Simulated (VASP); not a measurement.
Geometry relaxation of GeB₂C₂ (part 1 of 4)

System: GeB₂C₂ (5 atoms in the cell).
Method: Kohn-Sham DFT of a periodic cell, PBE, VASP PAW PBE potentials, recommended, no spin polarisation (VASP 6.6.1).

The structure was made by swapping elements on the sites of another compound; it need not be a known phase. The run did not end well.

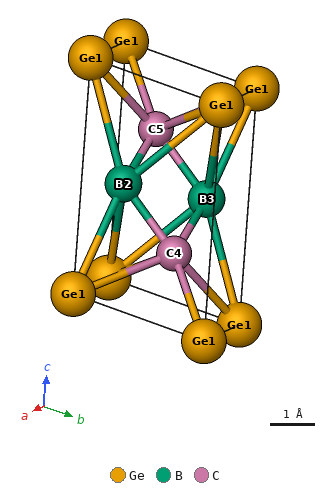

Figure 1. The structure as given in the input (ball-and-stick view of the reduced cell, seen slightly off an axis; atoms are numbered from 1 in the order of the input).

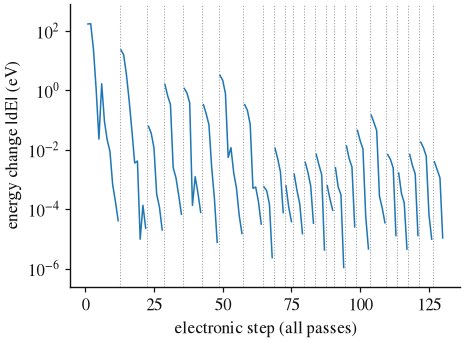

Figure 2. Convergence of the self-consistent field: energy change |dE| against the electronic step. Each stretch between dotted lines is the SCF of one geometry step of a relaxation. The 24 ionic steps take 3 to 12 electronic steps each. The density is held fixed in the first few steps, and dE rises again when its update begins.

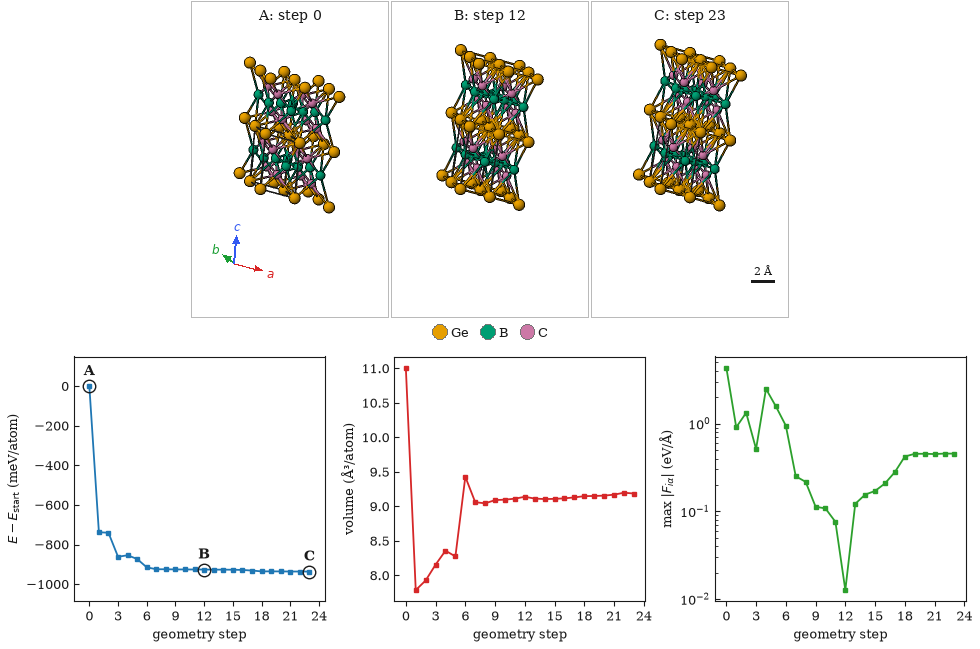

Figure 3. Frames of the relaxation (ball-and-stick view of the reduced cell, repeated 2 × 2 × 2, seen slightly off an axis) above the curves, on which the letters mark them (steps are counted from 0).

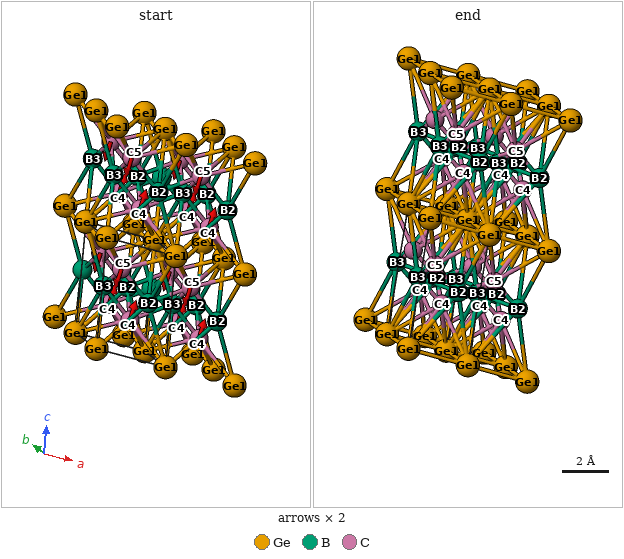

Figure 4. Before (left) and after (right) the relaxation, at one scale (ball-and-stick view of the reduced cell, repeated 2 × 2 × 2, seen slightly off an axis). The red arrows give the displacements (without the part carried along by the change of the cell), magnified 2 times. The relaxation stopped without meeting its thresholds, so the last structure isn't shown to be converged. Over 23 geometry steps the energy falls by 936 meV per atom. Largest force component: 4.3 eV/Å at the start, 0.45 eV/Å at the end. The largest moves relative to the cell, 0.47 Å, are those of C4 and C5. Ge and B stay in place. The drawn cell changes as follows: a = b 3.292 → 2.784 Å (−15.5 %), c 5.583 → 6.262 Å (+12.2 %), α 107.0° → 101.0°, β 107.0° → 101.0°, γ 90.6° → 98.3°; the volume changes by −16.6 %. Distances before and after: Ge1–Ge1 3.292 → 2.784 Å, B2–B3 2.316 → 1.820 Å, B2–C4 2.008 → 1.650 Å, Ge1–B2 3.027 → 3.303 Å. The space group stays Fmmm (No. 69). (Atoms are counted from 1 in the order of the input.)

The input and output of the run follow.

## INCAR
```
  PREC = Normal
  ENCUT = 520
  EDIFF = 1E-4
  ISMEAR = 0
  SIGMA = 0.15
  LREAL = False
  LASPH = True
  NELM = 60
  ALGO = Fast
  ISIF = 3
  LWAVE = False
  LCHARG = False
  GGA = PE
  IBRION = 2
  NSW = 24
  EDIFFG = -0.08
```

## KPOINTS
```
regular mesh
0
Gamma
  6 6 6
```

## POSCAR
```
GeB2C2
1.0
    0.0000000000      2.3398129100      5.0797186300
    2.3160972900      0.0000000000      5.0797186300
    2.3160972900      2.3398129100      0.0000000000
Ge B C
1 2 2
Direct
    0.0000000000      0.0000000000      0.0000000000
    0.7500000000      0.7500000000      0.7500000000
    0.2500000000      0.2500000000      0.2500000000
    0.3632000100      0.3632000100      0.6367999900
    0.6367999900      0.6367999900      0.3632000100
```

Run as:
```bash
cat potpaw_PBE.64/Ge_d/POTCAR potpaw_PBE.64/B/POTCAR potpaw_PBE.64/C/POTCAR > POTCAR
mpirun -np 1 vasp_std > vasp.out
```

## OSZICAR
```
N       E                     dE             d eps       ncg     rms          rms(c)
DAV:   1     0.173716467288E+03    0.17372E+03   -0.13966E+04  1818   0.303E+03
DAV:   2    -0.309656374874E+01   -0.17681E+03   -0.17038E+03  1732   0.561E+02
DAV:   3    -0.281105392600E+02   -0.25014E+02   -0.23698E+02  2146   0.132E+02
DAV:   4    -0.291629672233E+02   -0.10524E+01   -0.10466E+01  2124   0.248E+01
DAV:   5    -0.291857932950E+02   -0.22826E-01   -0.22791E-01  2376   0.400E+00    0.644E+00
RMM:   6    -0.275025231105E+02    0.16833E+01   -0.51230E+00  2016   0.117E+01    0.206E+00
RMM:   7    -0.275950556955E+02   -0.92533E-01   -0.16875E+00  2198   0.576E+00    0.161E+00
RMM:   8    -0.275734186646E+02    0.21637E-01   -0.25547E-01  2012   0.355E+00    0.648E-01
RMM:   9    -0.275644997685E+02    0.89189E-02   -0.64089E-02  2044   0.140E+00    0.173E-01
RMM:  10    -0.275651615522E+02   -0.66178E-03   -0.14627E-02  2191   0.794E-01    0.814E-02
RMM:  11    -0.275653421904E+02   -0.18064E-03   -0.26928E-03  1816   0.306E-01    0.463E-02
RMM:  12    -0.275653833913E+02   -0.41201E-04   -0.71059E-04  1659   0.187E-01
   1 F= -.27565383E+02 E0= -.27556924E+02  d E =-.275654E+02
       N       E                     dE             d eps       ncg     rms          rms(c)
DAV:   1    -0.509056298321E+02   -0.23340E+02   -0.45431E+02  1910   0.237E+02    0.301E+01
RMM:   2    -0.351630171645E+02    0.15743E+02   -0.46175E+01  1963   0.110E+02    0.130E+01
RMM:   3    -0.317366944246E+02    0.34263E+01   -0.57660E+00  2059   0.264E+01    0.510E+00
RMM:   4    -0.312884099564E+02    0.44828E+00   -0.13837E+00  2104   0.128E+01    0.239E+00
RMM:   5    -0.312450527869E+02    0.43357E-01   -0.49598E-01  2045   0.778E+00    0.532E-01
RMM:   6    -0.312486394691E+02   -0.35867E-02   -0.94986E-02  2103   0.354E+00    0.510E-01
RMM:   7    -0.312528252839E+02   -0.41858E-02   -0.39809E-02  2185   0.209E+00    0.132E-01
RMM:   8    -0.312528350306E+02   -0.97467E-05   -0.73699E-03  2166   0.834E-01    0.636E-02
RMM:   9    -0.312529697391E+02   -0.13471E-03   -0.13982E-03  1892   0.312E-01    0.515E-02
RMM:  10    -0.312529924715E+02   -0.22732E-04   -0.24093E-04  1195   0.151E-01
   2 F= -.31252992E+02 E0= -.31249098E+02  d E =-.368761E+01
       N       E                     dE             d eps       ncg     rms          rms(c)
DAV:   1    -0.313150886618E+02   -0.62119E-01   -0.13644E+00  2118   0.196E+01    0.133E+00
RMM:   2    -0.312785230259E+02    0.36566E-01   -0.58563E-02  1980   0.336E+00    0.709E-01
RMM:   3    -0.312667181208E+02    0.11805E-01   -0.36193E-02  1974   0.223E+00    0.106E-01
RMM:   4    -0.312663978740E+02    0.32025E-03   -0.37864E-03  2056   0.716E-01    0.659E-02
RMM:   5    -0.312662796730E+02    0.11820E-03   -0.10675E-03  1916   0.348E-01    0.204E-02
RMM:   6    -0.312662997087E+02   -0.20036E-04   -0.25280E-04  1177   0.161E-01
   3 F= -.31266300E+02 E0= -.31262768E+02  d E =-.370092E+01
       N       E                     dE             d eps       ncg     rms          rms(c)
DAV:   1    -0.328570665259E+02   -0.15908E+01   -0.77326E+01  1738   0.822E+01    0.616E+00
RMM:   2    -0.322038634923E+02    0.65320E+00   -0.17328E+00  2002   0.138E+01    0.361E+00
RMM:   3    -0.318680669093E+02    0.33580E+00   -0.61789E-01  1983   0.766E+00    0.494E-01
RMM:   4    -0.318705579412E+02   -0.24910E-02   -0.98339E-02  2045   0.304E+00    0.302E-01
RMM:   5    -0.318717131870E+02   -0.11552E-02   -0.21261E-02  2191   0.132E+00    0.169E-01
RMM:   6    -0.318720085427E+02   -0.29536E-03   -0.34060E-03  2100   0.538E-01    0.909E-02
RMM:   7    -0.318720758570E+02   -0.67314E-04   -0.87117E-04  1758   0.291E-01
   4 F= -.31872076E+02 E0= -.31863987E+02  d E =-.605776E+00
       N       E                     dE             d eps       ncg     rms          rms(c)
DAV:   1    -0.330437032689E+02   -0.11717E+01   -0.98906E+01  1762   0.880E+01    0.642E+00
RMM:   2    -0.322181000242E+02    0.82560E+00   -0.24648E+00  1986   0.159E+01    0.375E+00
RMM:   3    -0.318356988643E+02    0.38240E+00   -0.85286E-01  1978   0.837E+00    0.770E-01
RMM:   4    -0.318358328031E+02   -0.13394E-03   -0.13236E-01  2070   0.332E+00    0.387E-01
RMM:   5    -0.318345881641E+02    0.12446E-02   -0.28063E-02  2113   0.148E+00    0.130E-01
RMM:   6    -0.318349422798E+02   -0.35412E-03   -0.48516E-03  2151   0.587E-01    0.109E-01
RMM:   7    -0.318350202601E+02   -0.77980E-04   -0.92509E-04  1735   0.256E-01
   5 F= -.31835020E+02 E0= -.31825962E+02  d E =-.568721E+00
       N       E                     dE             d eps       ncg     rms          rms(c)
DAV:   1    -0.321645518851E+02   -0.32961E+00   -0.19208E+01  1698   0.364E+01    0.310E+00
RMM:   2    -0.320014565055E+02    0.16310E+00   -0.46775E-01  1960   0.600E+00    0.167E+00
RMM:   3    -0.319313045868E+02    0.70152E-01   -0.13331E-01  1965   0.309E+00    0.624E-01
RMM:   4    -0.319287701398E+02    0.25344E-02   -0.23872E-02  2052   0.136E+00    0.396E-01
RMM:   5    -0.319285479486E+02    0.22219E-03   -0.52926E-03  2080   0.623E-01    0.834E-02
RMM:   6    -0.319285403164E+02    0.76322E-05   -0.84045E-04  1876   0.257E-01
   6 F= -.31928540E+02 E0= -.31920390E+02  d E =-.662241E+00
       N       E                     dE             d eps       ncg     rms          rms(c)
DAV:   1    -0.351547691257E+02   -0.32262E+01   -0.67863E+01  2148   0.153E+02    0.101E+01
RMM:   2    -0.329370529505E+02    0.22177E+01   -0.34003E+00  2024   0.257E+01    0.551E+00
RMM:   3    -0.321541238318E+02    0.78293E+00   -0.24071E+00  1962   0.192E+01    0.827E-01
RMM:   4    -0.321485952168E+02    0.55286E-02   -0.29030E-01  2030   0.526E+00    0.537E-01
RMM:   5    -0.321367688984E+02    0.11826E-01   -0.78384E-02  2063   0.336E+00    0.208E-01
RMM:   6    -0.321384602401E+02   -0.16913E-02   -0.19612E-02  2105   0.133E+00    0.117E-01
RMM:   7    -0.321389795954E+02   -0.51936E-03   -0.40733E-03  1874   0.662E-01    0.587E-02
RMM:   8    -0.321390416963E+02   -0.62101E-04   -0.10365E-03  1562   0.345E-01    0.243E-02
RMM:   9    -0.321390569013E+02   -0.15205E-04   -0.27507E-04  1314   0.176E-01
   7 F= -.32139057E+02 E0= -.32130608E+02  d E =-.210517E+00
       N       E                     dE             d eps       ncg     rms          rms(c)
DAV:   1    -0.324722011484E+02   -0.33316E+00   -0.53681E+00  2130   0.333E+01    0.321E+00
RMM:   2    -0.322603575345E+02    0.21184E+00   -0.29363E-01  1962   0.691E+00    0.170E+00
RMM:   3    -0.321885246561E+02    0.71833E-01   -0.17306E-01  1934   0.469E+00    0.269E-01
RMM:   4    -0.321880178463E+02    0.50681E-03   -0.21320E-02  2063   0.161E+00    0.203E-01
RMM:   5    -0.321874606357E+02    0.55721E-03   -0.57261E-03  2003   0.943E-01    0.881E-02
RMM:   6    -0.321876399096E+02   -0.17927E-03   -0.18093E-03  1706   0.389E-01    0.403E-02
RMM:   7    -0.321876715131E+02   -0.31604E-04   -0.24012E-04  1238   0.153E-01
   8 F= -.32187672E+02 E0= -.32177699E+02  d E =-.259131E+00
       N       E                     dE             d eps       ncg     rms          rms(c)
DAV:   1    -0.321882029277E+02   -0.56302E-03   -0.11175E-02  2052   0.165E+00    0.142E-01
RMM:   2    -0.321877830885E+02    0.41984E-03   -0.65172E-04  1538   0.321E-01    0.760E-02
RMM:   3    -0.321876355738E+02    0.14751E-03   -0.38982E-04  1456   0.230E-01    0.110E-02
RMM:   4    -0.321876332438E+02    0.23301E-05   -0.70047E-05  1006   0.971E-02
   9 F= -.32187633E+02 E0= -.32177635E+02  d E =-.259093E+00
       N       E                     dE             d eps       ncg     rms          rms(c)
DAV:   1    -0.321990966827E+02   -0.11461E-01   -0.51077E-01  1754   0.719E+00    0.508E-01
RMM:   2    -0.321940746959E+02    0.50220E-02   -0.11539E-02  1956   0.124E+00    0.269E-01
RMM:   3    -0.321922806542E+02    0.17940E-02   -0.40462E-03  1934   0.730E-01    0.793E-02
RMM:   4    -0.321922040435E+02    0.76611E-04   -0.78127E-04  1794   0.251E-01
  10 F= -.32192204E+02 E0= -.32182409E+02  d E =-.457080E-02
       N       E                     dE             d eps       ncg     rms          rms(c)
DAV:   1    -0.321928903910E+02   -0.60974E-03   -0.12306E-02  1992   0.122E+00    0.778E-02
RMM:   2    -0.321927710817E+02    0.11931E-03   -0.37342E-04  1327   0.210E-01    0.416E-02
RMM:   3    -0.321927329359E+02    0.38146E-04   -0.10687E-04   991   0.114E-01
  11 F= -.32192733E+02 E0= -.32182965E+02  d E =-.509969E-02
       N       E                     dE             d eps       ncg     rms          rms(c)
DAV:   1    -0.321942941676E+02   -0.15231E-02   -0.44175E-02  1756   0.215E+00    0.151E-01
RMM:   2    -0.321938617374E+02    0.43243E-03   -0.10365E-03  1957   0.361E-01    0.807E-02
RMM:   3    -0.321937060751E+02    0.15566E-03   -0.40962E-04  1442   0.217E-01    0.259E-02
RMM:   4    -0.321936911278E+02    0.14947E-04   -0.63612E-05  1030   0.102E-01
  12 F= -.32193691E+02 E0= -.32183979E+02  d E =-.605788E-02
       N       E                     dE             d eps       ncg     rms          rms(c)
DAV:   1    -0.321975467699E+02   -0.38407E-02   -0.17939E-01  1736   0.430E+00    0.299E-01
RMM:   2    -0.321958223631E+02    0.17244E-02   -0.41429E-03  1956   0.742E-01    0.158E-01
RMM:   3    -0.321952159576E+02    0.60641E-03   -0.14740E-03  1931   0.431E-01    0.491E-02
RMM:   4    -0.321951821920E+02    0.33766E-04   -0.27458E-04  1284   0.157E-01
  13 F= -.32195182E+02 E0= -.32185573E+02  d E =-.754895E-02
       N       E                     dE             d eps       ncg     rms          rms(c)
DAV:   1    -0.322023071989E+02   -0.70912E-02   -0.28817E-01  1762   0.504E+00    0.444E-01
RMM:   2    -0.321992154578E+02    0.30917E-02   -0.74680E-03  1960   0.912E-01    0.263E-01
RMM:   3    -0.321977719656E+02    0.14435E-02   -0.35429E-03  1999   0.565E-01    0.500E-02
RMM:   4    -0.321977761804E+02   -0.42148E-05   -0.60280E-04  1686   0.230E-01
  14 F= -.32197776E+02 E0= -.32188303E+02  d E =-.259399E-02
       N       E                     dE             d eps       ncg     rms          rms(c)
DAV:   1    -0.321983905146E+02   -0.61855E-03   -0.20382E-02  1988   0.139E+00    0.120E-01
RMM:   2    -0.321981676405E+02    0.22287E-03   -0.62644E-04  1775   0.247E-01    0.710E-02
RMM:   3    -0.321980755464E+02    0.92094E-04   -0.35742E-04  1498   0.160E-01
  15 F= -.32198076E+02 E0= -.32188648E+02  d E =-.289335E-02
       N       E                     dE             d eps       ncg     rms          rms(c)
DAV:   1    -0.322006610672E+02   -0.24934E-02   -0.44355E-02  1788   0.183E+00    0.205E-01
RMM:   2    -0.322001048060E+02    0.55626E-03   -0.13131E-03  1891   0.382E-01    0.124E-01
RMM:   3    -0.321997983399E+02    0.30647E-03   -0.50955E-04  1632   0.207E-01    0.143E-02
RMM:   4    -0.321997994253E+02   -0.10854E-05   -0.81317E-05  1021   0.957E-02
  16 F= -.32199799E+02 E0= -.32190462E+02  d E =-.172388E-02
       N       E                     dE             d eps       ncg     rms          rms(c)
DAV:   1    -0.322133678962E+02   -0.13570E-01   -0.39761E-01  1824   0.548E+00    0.604E-01
RMM:   2    -0.322084118026E+02    0.49561E-02   -0.11425E-02  1943   0.113E+00    0.364E-01
RMM:   3    -0.322057629986E+02    0.26488E-02   -0.46217E-03  1990   0.617E-01    0.417E-02
RMM:   4    -0.322057883384E+02   -0.25340E-04   -0.68736E-04  1809   0.253E-01
  17 F= -.32205788E+02 E0= -.32197021E+02  d E =-.771279E-02
       N       E                     dE             d eps       ncg     rms          rms(c)
DAV:   1    -0.322511344035E+02   -0.45371E-01   -0.15971E+00  1810   0.110E+01    0.122E+00
RMM:   2    -0.322311112607E+02    0.20023E-01   -0.47173E-02  1952   0.232E+00    0.734E-01
RMM:   3    -0.322204236016E+02    0.10688E-01   -0.19823E-02  1992   0.127E+00    0.848E-02
RMM:   4    -0.322204823198E+02   -0.58718E-04   -0.29204E-03  2050   0.530E-01    0.570E-02
RMM:   5    -0.322204868934E+02   -0.45736E-05   -0.71101E-04  1789   0.240E-01
  18 F= -.32220487E+02 E0= -.32214100E+02  d E =-.224113E-01
       N       E                     dE             d eps       ncg     rms          rms(c)
DAV:   1    -0.323683997892E+02   -0.14792E+00   -0.64549E+00  1806   0.224E+01    0.247E+00
RMM:   2    -0.322856365076E+02    0.82763E-01   -0.20510E-01  1952   0.485E+00    0.149E+00
RMM:   3    -0.322413590398E+02    0.44277E-01   -0.87111E-02  1993   0.261E+00    0.181E-01
RMM:   4    -0.322416343721E+02   -0.27533E-03   -0.13182E-02  2065   0.109E+00    0.120E-01
RMM:   5    -0.322415236578E+02    0.11071E-03   -0.36391E-03  1959   0.506E-01    0.452E-02
RMM:   6    -0.322415584902E+02   -0.34832E-04   -0.65968E-04  1620   0.226E-01
  19 F= -.32241558E+02 E0= -.32238431E+02  d E =-.434829E-01
       N       E                     dE             d eps       ncg     rms          rms(c)
DAV:   1    -0.322484563975E+02   -0.69327E-02   -0.34182E-01  2052   0.515E+00    0.578E-01
RMM:   2    -0.322437164031E+02    0.47400E-02   -0.98098E-03  1926   0.103E+00    0.348E-01
RMM:   3    -0.322412874809E+02    0.24289E-02   -0.48896E-03  1969   0.613E-01    0.443E-02
RMM:   4    -0.322412744884E+02    0.12993E-04   -0.67609E-04  1811   0.258E-01
  20 F= -.32241274E+02 E0= -.32238376E+02  d E =-.431989E-01
       N       E                     dE             d eps       ncg     rms          rms(c)
DAV:   1    -0.322429370322E+02   -0.16496E-02   -0.21679E-02  2028   0.138E+00    0.155E-01
RMM:   2    -0.322425993385E+02    0.33769E-03   -0.63103E-04  1717   0.256E-01    0.925E-02
RMM:   3    -0.322424333088E+02    0.16603E-03   -0.35210E-04  1472   0.152E-01    0.116E-02
RMM:   4    -0.322424287816E+02    0.45272E-05   -0.52143E-05  1033   0.839E-02
  21 F= -.32242429E+02 E0= -.32239609E+02  d E =-.115429E-02
       N       E                     dE             d eps       ncg     rms          rms(c)
DAV:   1    -0.322494343014E+02   -0.70010E-02   -0.19150E-01  1842   0.405E+00    0.456E-01
RMM:   2    -0.322465067331E+02    0.29276E-02   -0.51926E-03  1944   0.789E-01    0.274E-01
RMM:   3    -0.322449618828E+02    0.15449E-02   -0.23977E-03  1945   0.439E-01    0.261E-02
RMM:   4    -0.322449748924E+02   -0.13010E-04   -0.40968E-04  1376   0.191E-01
  22 F= -.32244975E+02 E0= -.32242355E+02  d E =-.370040E-02
       N       E                     dE             d eps       ncg     rms          rms(c)
DAV:   1    -0.322631671626E+02   -0.18205E-01   -0.76535E-01  1858   0.813E+00    0.914E-01
RMM:   2    -0.322514287270E+02    0.11738E-01   -0.20938E-02  1945   0.159E+00    0.550E-01
RMM:   3    -0.322452491923E+02    0.61795E-02   -0.95687E-03  1969   0.874E-01    0.543E-02
RMM:   4    -0.322453161094E+02   -0.66917E-04   -0.15685E-03  2008   0.370E-01    0.376E-02
RMM:   5    -0.322453063544E+02    0.97551E-05   -0.36757E-04  1391   0.166E-01
  23 F= -.32245306E+02 E0= -.32242632E+02  d E =-.403187E-02
       N       E                     dE             d eps       ncg     rms          rms(c)
DAV:   1    -0.322492394225E+02   -0.39233E-02   -0.13722E-01  1762   0.340E+00    0.388E-01
RMM:   2    -0.322471129838E+02    0.21264E-02   -0.36789E-03  1929   0.646E-01    0.234E-01
RMM:   3    -0.322459726040E+02    0.11404E-02   -0.16850E-03  1952   0.365E-01    0.214E-02
RMM:   4    -0.322459833662E+02   -0.10762E-04   -0.28486E-04  1168   0.156E-01
  24 F= -.32245983E+02 E0= -.32243436E+02  d E =-.470888E-02
```

## Parts of OUTCAR
```
PREC = Normal
   ENCUT = 520
   EDIFF = 1E-4
   ISMEAR = 0
   LREAL = False
   LASPH = True
   NELM = 60
   ISIF = 3
   GGA = PE
   IBRION = 2
   NSW = 24
   EDIFFG = -0.08

 ion  position               nearest neighbor table
   1  0.000  0.000  0.000-
   2  0.750  0.750  0.750-   5 2.01   5 2.01   4 2.01   4 2.01
   3  0.250  0.250  0.250-   4 2.01   4 2.01   5 2.01   5 2.01
   4  0.363  0.363  0.637-   3 2.01   3 2.01   2 2.01   2 2.01
   5  0.637  0.637  0.363-   2 2.01   2 2.01   3 2.01   3 2.01

  LATTYP: Found a face centered orthorhombic cell.
 ALAT       =     4.6321945800
 B/A-ratio  =     1.0102394749
 C/A-ratio  =     2.1932233382

  Lattice vectors:

 A1 = (   0.0000000000,   2.3398129100,   5.0797186300)
 A2 = (   2.3160972900,   0.0000000000,   5.0797186300)
 A3 = (   2.3160972900,   2.3398129100,   0.0000000000)

Analysis of symmetry for initial positions (statically):
=====================================================================
 Subroutine PRICEL returns:
 Original cell was already a primitive cell.

 Routine SETGRP: Setting up the symmetry group for a
 face centered orthorhombic supercell.

 Subroutine GETGRP returns: Found  8 space group operations
 (whereof  8 operations were pure point group operations)
 out of a pool of  8 trial point group operations.

The static configuration has the point symmetry D_2h.
```

Time and hardware: the PBE cell relaxation behind this (5 atoms in its input) lasted 2 min of wall time on one MPI rank of Intel Xeon 6975P-C (Granite Rapids). The host was shared with other jobs.
